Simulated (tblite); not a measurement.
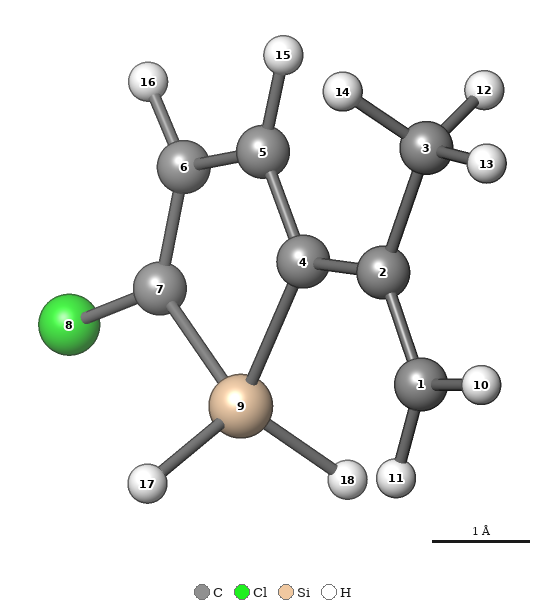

**Figure 1.** The input geometry (ball-and-stick view, seen at a tilt; atoms are numbered from 1 in the order of the input).

**C7H9ClSi: geometry relaxation**

C7H9ClSi, SMILES C=C(C)C1=CC=C(Cl)[SiH2]1, computed with GFN2-xTB geometry optimisation, gas phase (tblite 0.8.0).

It belongs to a series of runs on one base structure; here: H on C replaced by isopropenyl.

What the program printed:
```
step      E/eV     max force
  0    -701.52814    0.746
  1    -701.56558    0.412
  2    -701.58833    0.315
  3    -701.60130    0.267
  4    -701.60953    0.216
  5    -701.61366    0.202
  6    -701.61713    0.165
  7    -701.62058    0.197
  8    -701.62356    0.160
  9    -701.62592    0.110
 10    -701.62762    0.107
 11    -701.62865    0.090
 12    -701.62932    0.066
 13    -701.62996    0.069
 14    -701.63059    0.068
 15    -701.63103    0.046
 16    -701.63126    0.038
 17    -701.63140    0.033
 18    -701.63151    0.026
 19    -701.63159    0.022
 20    -701.63164    0.013
 21    -701.63166    0.013
 22    -701.63168    0.011
 23    -701.63170    0.013
 24    -701.63171    0.009
```

Trajectory as extended XYZ (Å, eV, eV/Å), 12 of the 25 frames kept, from step=0 to step=24:
```
18
Properties=species:S:1:pos:R:3:forces:R:3 step=0 energy=-701.52814
C    -1.7672   -1.2962   -1.0270   -0.4670   0.1130   0.1150
C    -1.3246   -0.3682   -0.1677    0.1120   0.0820   0.2750
C    -2.3093    0.3445    0.7230   -0.7160   0.1940  -0.0810
C     0.0835   -0.0035   -0.0041    0.0880  -0.4750  -0.3590
C     0.6021    0.9117    0.8548   -0.0360  -0.0810  -0.2670
C     2.0440    1.0913    0.8228    0.1300   0.1690   0.2500
C     2.7293    0.3163   -0.0403   -0.1350   0.1930   0.2580
Cl    4.4417    0.3819   -0.2028   -0.1080   0.0130   0.0150
Si    1.5411   -0.8112   -0.9790   -0.6570  -0.1670  -0.1390
H    -2.8417   -1.5173   -1.0931    0.6500   0.1310   0.0600
H    -1.1457   -1.8633   -1.6987    0.1630   0.1330   0.1000
H    -2.1089    0.1642    1.7807    0.1880   0.0880  -0.1340
H    -3.3515    0.0159    0.5478    0.5650   0.0350  -0.0770
H    -2.2887    1.4262    0.5282    0.1210  -0.2910   0.1510
H     0.0125    1.5282    1.5292    0.1470  -0.1660  -0.1370
H     2.5158    1.8194    1.4905   -0.2010  -0.2830  -0.2860
H     1.4588   -0.4863   -2.4276    0.1210  -0.1590   0.4130
H     1.7000   -2.2538   -0.6484    0.0320   0.4710  -0.1570
18
Properties=species:S:1:pos:R:3:forces:R:3 step=2 energy=-701.58833
C    -1.7727   -1.2889   -1.0213    0.2310   0.0250  -0.0270
C    -1.3257   -0.3677   -0.1596   -0.0150   0.1250   0.1900
C    -2.3245    0.3499    0.7225    0.3080  -0.0570   0.0370
C     0.0861   -0.0179   -0.0136   -0.1790  -0.0720   0.0340
C     0.6021    0.9061    0.8421   -0.0380  -0.0760  -0.1420
C     2.0434    1.0937    0.8290   -0.1790  -0.1280  -0.0790
C     2.7233    0.3209   -0.0328   -0.1170  -0.1340  -0.0760
Cl    4.4368    0.3824   -0.2022   -0.1520   0.0020   0.0170
Si    1.5185   -0.8153   -0.9823   -0.1080   0.0870   0.0840
H    -2.8238   -1.5135   -1.0910   -0.0100   0.0150   0.0210
H    -1.1410   -1.8561   -1.6924    0.0700   0.1990   0.1890
H    -2.1024    0.1681    1.7744    0.0870   0.0720  -0.0420
H    -3.3369    0.0149    0.5431   -0.1220  -0.1260  -0.1490
H    -2.2845    1.4184    0.5336    0.0490   0.1080   0.0500
H     0.0178    1.5211    1.5233    0.0760  -0.1920  -0.1820
H     2.5099    1.8123    1.4830   -0.0300   0.0670   0.0560
H     1.4637   -0.4925   -2.4127    0.0820  -0.0830   0.1050
H     1.7015   -2.2363   -0.6546    0.0460   0.1690  -0.0870
18
Properties=species:S:1:pos:R:3:forces:R:3 step=4 energy=-701.60953
C    -1.7654   -1.2802   -1.0156   -0.0210  -0.1080  -0.0810
C    -1.3275   -0.3649   -0.1495    0.0250   0.0840   0.0540
C    -2.3205    0.3509    0.7238    0.0630   0.0090   0.0170
C     0.0786   -0.0281   -0.0159   -0.0660   0.0720   0.0960
C     0.5998    0.8988    0.8281   -0.0250   0.0020   0.0560
C     2.0350    1.0891    0.8283   -0.0080  -0.0700  -0.1060
C     2.7138    0.3160   -0.0331   -0.0530  -0.1080  -0.0790
Cl    4.4253    0.3825   -0.2010   -0.1260  -0.0210   0.0000
Si    1.5015   -0.8128   -0.9795    0.1140   0.0770   0.0530
H    -2.8143   -1.5106   -1.0889   -0.0540   0.0060   0.0040
H    -1.1321   -1.8425   -1.6803    0.1760   0.1020   0.0740
H    -2.0938    0.1740    1.7707    0.0450   0.0200   0.1170
H    -3.3330    0.0083    0.5329   -0.0060  -0.0370  -0.0520
H    -2.2795    1.4200    0.5393    0.0180   0.1150   0.0120
H     0.0235    1.5074    1.5108   -0.0940  -0.0510  -0.0480
H     2.5040    1.8110    1.4812   -0.0920   0.0070   0.0160
H     1.4709   -0.5000   -2.4003    0.0470  -0.0110  -0.1180
H     1.7051   -2.2191   -0.6624    0.0580  -0.0870  -0.0150
18
Properties=species:S:1:pos:R:3:forces:R:3 step=7 energy=-701.62058
C    -1.7634   -1.2795   -1.0136   -0.0120   0.0180   0.0280
C    -1.3297   -0.3617   -0.1454   -0.0070   0.0110   0.0030
C    -2.3171    0.3556    0.7287   -0.0450   0.0480   0.0350
C     0.0730   -0.0289   -0.0116    0.0620  -0.0640  -0.0920
C     0.5972    0.8957    0.8276   -0.0430   0.0110   0.0480
C     2.0297    1.0833    0.8210   -0.0320   0.0420   0.0470
C     2.7056    0.3063   -0.0382    0.0030   0.0700   0.0570
Cl    4.4091    0.3796   -0.2013    0.0620  -0.0350  -0.0350
Si    1.5007   -0.8095   -0.9783   -0.0620  -0.1350  -0.1290
H    -2.8139   -1.5092   -1.0885    0.0390  -0.0270  -0.0420
H    -1.1074   -1.8264   -1.6681    0.0790   0.0390   0.0320
H    -2.0861    0.1795    1.7788   -0.0300   0.0240  -0.0120
H    -3.3275    0.0034    0.5245    0.0720   0.0610   0.0600
H    -2.2756    1.4293    0.5441   -0.0110  -0.0350   0.0260
H     0.0137    1.4985    1.5031   -0.1000   0.0540   0.0630
H     2.4900    1.8081    1.4789   -0.0410  -0.0320  -0.0360
H     1.4797   -0.5052   -2.4054    0.0310  -0.0110  -0.0370
H     1.7132   -2.2192   -0.6681    0.0360  -0.0400  -0.0160
18
Properties=species:S:1:pos:R:3:forces:R:3 step=9 energy=-701.62592
C    -1.7623   -1.2784   -1.0109    0.0590   0.0430   0.0200
C    -1.3315   -0.3588   -0.1430    0.0290   0.0190   0.0300
C    -2.3161    0.3616    0.7343    0.0600  -0.0190  -0.0150
C     0.0737   -0.0315   -0.0132   -0.0210  -0.0370  -0.0560
C     0.5919    0.8935    0.8304   -0.0730  -0.0070  -0.0160
C     2.0235    1.0818    0.8189   -0.0650  -0.0070   0.0360
C     2.7003    0.3038   -0.0387   -0.0450   0.0340   0.0140
Cl    4.4029    0.3751   -0.2041    0.0730  -0.0230  -0.0280
Si    1.4981   -0.8158   -0.9857   -0.0270  -0.0460  -0.0330
H    -2.8120   -1.5107   -1.0915    0.0720  -0.0480  -0.0630
H    -1.0857   -1.8132   -1.6578   -0.0420   0.0230   0.0400
H    -2.0837    0.1847    1.7842   -0.0440   0.0200  -0.0260
H    -3.3204    0.0046    0.5237   -0.0350   0.0610   0.0840
H    -2.2741    1.4340    0.5489   -0.0170  -0.0100   0.0190
H    -0.0005    1.4968    1.5028   -0.0030  -0.0110   0.0010
H     2.4785    1.8050    1.4759    0.0430   0.0540   0.0350
H     1.4875   -0.5090   -2.4131    0.0170  -0.0160  -0.0200
H     1.7211   -2.2240   -0.6727    0.0190  -0.0300  -0.0230
18
Properties=species:S:1:pos:R:3:forces:R:3 step=11 energy=-701.62865
C    -1.7594   -1.2757   -1.0085    0.0300   0.0110  -0.0080
C    -1.3311   -0.3566   -0.1405   -0.0010  -0.0030   0.0050
C    -2.3135    0.3641    0.7364    0.0130  -0.0060  -0.0040
C     0.0736   -0.0340   -0.0165   -0.0330   0.0070   0.0040
C     0.5854    0.8915    0.8303    0.0120   0.0180  -0.0110
C     2.0174    1.0815    0.8205    0.0100  -0.0240  -0.0060
C     2.6954    0.3044   -0.0384   -0.0260   0.0070  -0.0050
Cl    4.4031    0.3714   -0.2071   -0.0420  -0.0110  -0.0030
Si    1.4957   -0.8214   -0.9911    0.0360   0.0410   0.0440
H    -2.8063   -1.5143   -1.0969    0.0440  -0.0390  -0.0470
H    -1.0766   -1.8056   -1.6507   -0.0230  -0.0130   0.0000
H    -2.0850    0.1884    1.7859   -0.0130   0.0060   0.0150
H    -3.3183    0.0091    0.5286   -0.0580   0.0370   0.0580
H    -2.2743    1.4358    0.5523    0.0000   0.0230   0.0040
H    -0.0083    1.4955    1.5030    0.0170  -0.0500  -0.0370
H     2.4746    1.8060    1.4759    0.0190   0.0340   0.0260
H     1.4925   -0.5119   -2.4185    0.0080  -0.0210  -0.0090
H     1.7264   -2.2285   -0.6764    0.0070  -0.0180  -0.0260
18
Properties=species:S:1:pos:R:3:forces:R:3 step=13 energy=-701.62996
C    -1.7568   -1.2740   -1.0081   -0.0110  -0.0200  -0.0200
C    -1.3311   -0.3558   -0.1391   -0.0290  -0.0070  -0.0100
C    -2.3125    0.3650    0.7371   -0.0570   0.0270   0.0270
C     0.0726   -0.0344   -0.0178    0.0130   0.0070   0.0080
C     0.5834    0.8911    0.8288    0.0530   0.0180   0.0060
C     2.0155    1.0814    0.8223    0.0460   0.0060  -0.0140
C     2.6926    0.3054   -0.0386    0.0110   0.0170   0.0160
Cl    4.4011    0.3690   -0.2087   -0.0560  -0.0050   0.0020
Si    1.4965   -0.8219   -0.9913    0.0110   0.0130   0.0120
H    -2.8006   -1.5186   -1.1025   -0.0050  -0.0230  -0.0240
H    -1.0746   -1.8038   -1.6482    0.0360  -0.0310  -0.0330
H    -2.0866    0.1903    1.7873    0.0110   0.0030   0.0220
H    -3.3210    0.0140    0.5351   -0.0210   0.0240   0.0280
H    -2.2744    1.4374    0.5541    0.0120   0.0110   0.0000
H    -0.0107    1.4923    1.5014   -0.0080  -0.0200  -0.0100
H     2.4743    1.8082    1.4771   -0.0140  -0.0130  -0.0060
H     1.4950   -0.5146   -2.4209    0.0060  -0.0240   0.0220
H     1.7289   -2.2314   -0.6798    0.0000   0.0160  -0.0270
18
Properties=species:S:1:pos:R:3:forces:R:3 step=15 energy=-701.63103
C    -1.7545   -1.2738   -1.0092   -0.0130  -0.0220  -0.0120
C    -1.3331   -0.3551   -0.1381   -0.0210  -0.0050  -0.0130
C    -2.3142    0.3675    0.7397   -0.0290   0.0130   0.0160
C     0.0721   -0.0342   -0.0181    0.0080  -0.0070  -0.0010
C     0.5843    0.8913    0.8275    0.0080  -0.0030   0.0110
C     2.0156    1.0820    0.8234    0.0130   0.0150  -0.0180
C     2.6906    0.3063   -0.0386    0.0120   0.0090   0.0190
Cl    4.3957    0.3664   -0.2102    0.0220   0.0000  -0.0050
Si    1.4976   -0.8216   -0.9907   -0.0320  -0.0160  -0.0140
H    -2.7961   -1.5241   -1.1093   -0.0250  -0.0080  -0.0070
H    -1.0696   -1.8034   -1.6473    0.0390  -0.0130  -0.0200
H    -2.0872    0.1926    1.7901    0.0180   0.0060   0.0050
H    -3.3251    0.0200    0.5427   -0.0050   0.0120   0.0050
H    -2.2737    1.4401    0.5559    0.0110  -0.0040   0.0020
H    -0.0138    1.4879    1.4992   -0.0080   0.0170   0.0180
H     2.4728    1.8094    1.4780   -0.0030  -0.0100  -0.0010
H     1.4981   -0.5189   -2.4218    0.0050  -0.0160   0.0310
H     1.7316   -2.2329   -0.6850   -0.0010   0.0310  -0.0180
18
Properties=species:S:1:pos:R:3:forces:R:3 step=17 energy=-701.63140
C    -1.7541   -1.2749   -1.0103    0.0000  -0.0090  -0.0030
C    -1.3348   -0.3552   -0.1384   -0.0060  -0.0080  -0.0060
C    -2.3157    0.3687    0.7412    0.0160  -0.0120  -0.0090
C     0.0718   -0.0343   -0.0180   -0.0220   0.0000   0.0070
C     0.5847    0.8912    0.8277   -0.0210  -0.0070   0.0040
C     2.0161    1.0831    0.8230   -0.0120  -0.0020  -0.0130
C     2.6906    0.3065   -0.0381    0.0000  -0.0060   0.0000
Cl    4.3949    0.3655   -0.2109    0.0330   0.0010  -0.0050
Si    1.4966   -0.8219   -0.9908   -0.0170   0.0080   0.0110
H    -2.7958   -1.5264   -1.1120   -0.0040  -0.0050  -0.0070
H    -1.0659   -1.8036   -1.6478    0.0040   0.0080   0.0060
H    -2.0863    0.1938    1.7914    0.0110   0.0060  -0.0060
H    -3.3270    0.0226    0.5454   -0.0080   0.0080   0.0030
H    -2.2728    1.4411    0.5567    0.0060  -0.0030   0.0030
H    -0.0151    1.4871    1.4991    0.0080   0.0130   0.0120
H     2.4721    1.8095    1.4784    0.0080   0.0060   0.0070
H     1.4995   -0.5212   -2.4207    0.0030  -0.0060   0.0030
H     1.7325   -2.2319   -0.6877    0.0010   0.0060  -0.0070
18
Properties=species:S:1:pos:R:3:forces:R:3 step=20 energy=-701.63164
C    -1.7542   -1.2764   -1.0113   -0.0030   0.0020   0.0020
C    -1.3365   -0.3561   -0.1391   -0.0020  -0.0040   0.0040
C    -2.3158    0.3685    0.7412   -0.0010  -0.0010  -0.0040
C     0.0696   -0.0344   -0.0172   -0.0030   0.0030   0.0050
C     0.5834    0.8909    0.8283    0.0000   0.0060   0.0020
C     2.0155    1.0838    0.8220   -0.0020  -0.0080   0.0040
C     2.6910    0.3063   -0.0378    0.0000   0.0020  -0.0010
Cl    4.3971    0.3652   -0.2117   -0.0130   0.0010   0.0020
Si    1.4946   -0.8211   -0.9896    0.0080   0.0060   0.0050
H    -2.7959   -1.5285   -1.1145    0.0040  -0.0060  -0.0070
H    -1.0636   -1.8033   -1.6478   -0.0040   0.0040   0.0050
H    -2.0846    0.1949    1.7912    0.0080  -0.0030  -0.0090
H    -3.3287    0.0251    0.5476    0.0020   0.0030   0.0020
H    -2.2716    1.4410    0.5572    0.0070  -0.0040  -0.0040
H    -0.0148    1.4880    1.5005    0.0080   0.0060   0.0060
H     2.4723    1.8096    1.4788   -0.0070  -0.0050  -0.0090
H     1.5003   -0.5230   -2.4197   -0.0020   0.0020  -0.0060
H     1.7331   -2.2308   -0.6899   -0.0010  -0.0060   0.0010
18
Properties=species:S:1:pos:R:3:forces:R:3 step=22 energy=-701.63168
C    -1.7544   -1.2766   -1.0113   -0.0020   0.0010   0.0010
C    -1.3370   -0.3566   -0.1390    0.0010   0.0020   0.0020
C    -2.3157    0.3684    0.7409   -0.0060   0.0050   0.0040
C     0.0689   -0.0342   -0.0167    0.0090  -0.0020  -0.0010
C     0.5829    0.8911    0.8285    0.0030   0.0020   0.0020
C     2.0151    1.0834    0.8220    0.0010  -0.0010   0.0050
C     2.6909    0.3063   -0.0378   -0.0040   0.0020   0.0000
Cl    4.3969    0.3651   -0.2118   -0.0090   0.0020   0.0020
Si    1.4945   -0.8206   -0.9891    0.0000  -0.0080  -0.0080
H    -2.7955   -1.5294   -1.1156   -0.0020  -0.0040  -0.0040
H    -1.0632   -1.8028   -1.6473    0.0030  -0.0020  -0.0020
H    -2.0836    0.1950    1.7906    0.0060  -0.0040  -0.0010
H    -3.3290    0.0260    0.5483    0.0000   0.0000   0.0000
H    -2.2708    1.4408    0.5571    0.0060   0.0000  -0.0060
H    -0.0142    1.4886    1.5012    0.0040   0.0060   0.0060
H     2.4719    1.8094    1.4784   -0.0040  -0.0020  -0.0040
H     1.5005   -0.5234   -2.4199   -0.0030   0.0020   0.0030
H     1.7332   -2.2310   -0.6905   -0.0030   0.0030   0.0010
18
Properties=species:S:1:pos:R:3:forces:R:3 step=24 energy=-701.63171
C    -1.7545   -1.2767   -1.0113    0.0020  -0.0010  -0.0010
C    -1.3372   -0.3568   -0.1388    0.0020   0.0020  -0.0030
C    -2.3158    0.3686    0.7409    0.0030   0.0010   0.0020
C     0.0688   -0.0342   -0.0164    0.0020  -0.0020  -0.0010
C     0.5827    0.8914    0.8288   -0.0010  -0.0030   0.0010
C     2.0148    1.0830    0.8222   -0.0010   0.0020   0.0010
C     2.6906    0.3063   -0.0378   -0.0060  -0.0030  -0.0010
Cl    4.3961    0.3653   -0.2117    0.0000   0.0020   0.0010
Si    1.4945   -0.8206   -0.9892   -0.0060  -0.0060  -0.0040
H    -2.7955   -1.5302   -1.1165    0.0000  -0.0010  -0.0010
H    -1.0628   -1.8026   -1.6470    0.0030  -0.0030  -0.0020
H    -2.0826    0.1948    1.7902    0.0020  -0.0020   0.0040
H    -3.3292    0.0264    0.5487   -0.0010   0.0000   0.0000
H    -2.2699    1.4407    0.5566    0.0030   0.0030  -0.0040
H    -0.0135    1.4894    1.5021    0.0020   0.0010   0.0010
H     2.4714    1.8092    1.4779    0.0020   0.0050   0.0040
H     1.5003   -0.5234   -2.4198   -0.0030   0.0020   0.0020
H     1.7331   -2.2309   -0.6907   -0.0020   0.0010   0.0010
```

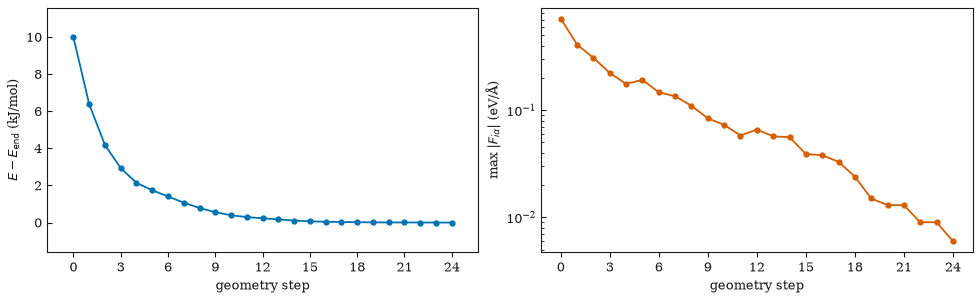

**Figure 2.** Progress of the relaxation, step by step (steps are counted from 0).

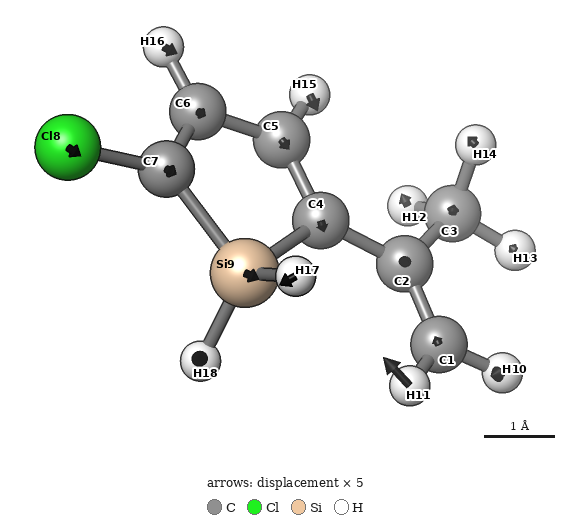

**Figure 3.** The starting structure with the displacements as black arrows, magnified 5 times (ball-and-stick view, seen at a tilt). The two geometries are laid on each other by the best rigid fit. The atom that moves furthest after the best rigid fit is H11 (0.11 Å). Largest moves by element: H 0.11 Å, Cl 0.05 Å, Si 0.05 Å, C 0.04 Å. Among the contacts that change: C4–Si9 1.931 → 1.897 Å, Si9–H17 1.487 → 1.461 Å, C1–H10 1.099 → 1.077 Å, C3–H13 1.107 → 1.087 Å. Among the angles that change: C4–Si9–H17 111.0° → 114.9°, C2–C1–H11 125.0° → 121.4°, C1–C2–C4 124.2° → 120.8°. Over 24 geometry steps the energy falls by 9.99 kJ/mol. Largest force component: 0.72 eV/Å at the start, 0.006 eV/Å at the end. (Atoms are counted from 1 in the order of the input.)

The run was set up as follows.

The input:
```
{"job": {"kind": "relax", "xc": "GFN2-xTB", "basis": "xTB"}, "charge": 0, "multiplicity": 1}
C     -1.767200    -1.296200    -1.027000
C     -1.324600    -0.368200    -0.167700
C     -2.309300     0.344500     0.723000
C      0.083500    -0.003500    -0.004100
C      0.602100     0.911700     0.854800
C      2.044000     1.091300     0.822800
C      2.729300     0.316300    -0.040300
Cl     4.441700     0.381900    -0.202800
Si     1.541100    -0.811200    -0.979000
H     -2.841700    -1.517300    -1.093100
H     -1.145700    -1.863300    -1.698700
H     -2.108900     0.164200     1.780700
H     -3.351500     0.015900     0.547800
H     -2.288700     1.426200     0.528200
H      0.012500     1.528200     1.529200
H      2.515800     1.819400     1.490500
H      1.458800    -0.486300    -2.427600
H      1.700000    -2.253800    -0.648400
```

The first line tells a small driver script what to run in tblite; the rest is the geometry in Å.

Launch command:
```bash
OMP_NUM_THREADS=1 python <driver script> task.json out
```

Results in brief:

- outcome: converged
- total energy: −701.6317 eV
- hardware: 1 CPU thread, shared host
- peak memory: 0.18 GiB

Timing: the GFN2-xTB geometry optimisation behind this (18 atoms in its input) took 0.2 s (wall time) on one thread of Arm Neoverse V2. The machine was shared, so the time is rough.
